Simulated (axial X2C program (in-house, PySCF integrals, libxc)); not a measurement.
## Relativistic diatomic calculation, with input and output: RaSi⁻

System: RaSi⁻, single determinant with Ω = 3/2.
Method: HF, two-component X2C with atomic mean-field Coulomb and Gaunt terms, Ra dyall-acv3z, Si dyall-av3z (cores contracted) (axial X2C program (in-house, PySCF integrals, libxc)).

**Input file**
```
{"zs": [88, 14], "q": -1, "bas": ["dyall-acv3z", "dyall-av3z"], "levels": ["PBE0", "HF", "BP86"], "cc": true, "r0": 3.17, "thr": -2.0, "nmax": 90, "npts": 10, "nst": 2, "ntry": 6}
```

The line is the task of a batch: nuclear charges, charge, bases, the levels to run, a first guess of the distance and further settings. This report covers HF with spin-orbit coupling. The log is that of the reference distance 3.291 Å.

Hardware: 1 thread of Arm Neoverse V1, 24 GiB of memory available, shared host.

The run was one of a batch that the task file lists, launched with:
```bash
python <driver script> task.json out
```

**Output**
```
two-component X2C + atomic mean field  HF
basis functions 257  fitting functions 1349  grid points 5088
iter        total energy     max residual
   1     -25282.007686268     1.28e+00
   2     -25282.044567414     1.05e-02
   3     -25282.046470233     4.88e-02
   4     -25282.047095599     1.86e-02
   5     -25282.047243267     2.44e-03
   6     -25282.047351576     1.14e-02
   7     -25282.047518231     1.27e-02
   8     -25282.047941839     1.29e-02
   9     -25282.048397951     6.79e-03
  10     -25282.049612957     7.64e-03
  11     -25282.050322582     1.65e-02
  12     -25282.050668506     7.41e-03
  13     -25282.050880959     1.40e-03
  14     -25282.051099440     4.89e-03
  15     -25282.051161265     3.40e-03
  16     -25282.051191189     1.04e-03
  17     -25282.051206410     1.26e-03
  18     -25282.051215489     1.39e-03
  19     -25282.051218494     4.17e-04
  20     -25282.051219333     7.31e-05
  21     -25282.051219663     1.82e-04
  22     -25282.051219871     1.25e-04
  23     -25282.051220054     3.57e-05
  24     -25282.051220198     6.73e-05
  25     -25282.051220277     6.84e-05
  26     -25282.051220317     2.75e-05
  27     -25282.051220341     1.11e-05
  28     -25282.051220355     2.54e-05
  29     -25282.051220361     1.60e-05
  30     -25282.051220363     2.74e-06
converged
one-electron -34791.24121416  Coulomb 9798.82328989  exact exchange -461.67517769  xc functional 0.00000000  nuclear repulsion 198.09976416  atomic mean-field constant -26.05788256
correlated 15  virtual 335  natural virtual 90  E(MP2) -0.254662610  MP2 remainder -0.022428429
iter   CCSD correlation   residual
   1     -0.253395012   1.57e-01
   2     -0.262846401   7.49e-02
   3     -0.264489657   4.09e-02
   4     -0.265172462   2.37e-02
   5     -0.265551217   1.04e-02
   6     -0.265682845   4.09e-03
   7     -0.265712782   1.75e-03
   8     -0.265704471   8.52e-04
   9     -0.265702782   4.53e-04
  10     -0.265705188   2.15e-04
  11     -0.265707007   9.55e-05
  12     -0.265707318   4.27e-05
  13     -0.265707221   2.53e-05
  14     -0.265707379   1.44e-05
  15     -0.265707554   8.80e-06
  16     -0.265707687   4.90e-06
  17     -0.265707696   2.41e-06
(T) -0.01083311273649129  T1 0.0686  D1 0.1888  max T2 0.122
```

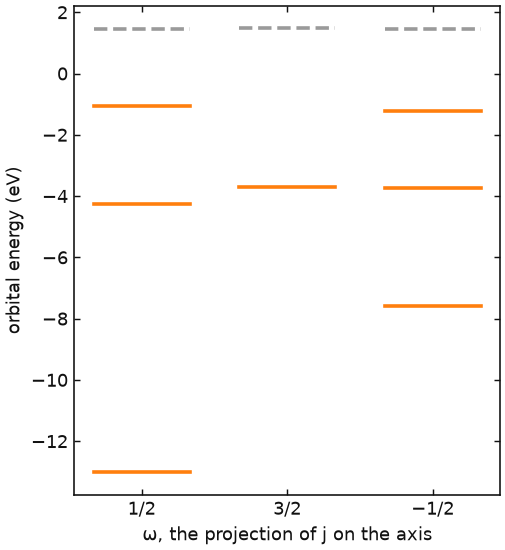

Fig. 1: Orbital energies near the frontier at 3.29 Å, filled (solid) and empty (dashed). The highest filled spinor (1/2; 52 % Ra s, 31 % Ra p) lies at −1.07 eV, the lowest empty one (1/2; 99 % Ra p) at 1.46 eV.

**What the run reported**

| quantity | value |
| --- | --- |
| outcome | not converged in a step after the SCF shown |
| wall time | 16 s |
| peak memory | 1.1 GiB |

**Diagnosis**

The SCF whose log is shown converged, but a later step did not. The run therefore gave no full result. Hartree–Fock lacks correlation, so it usually binds too weakly.
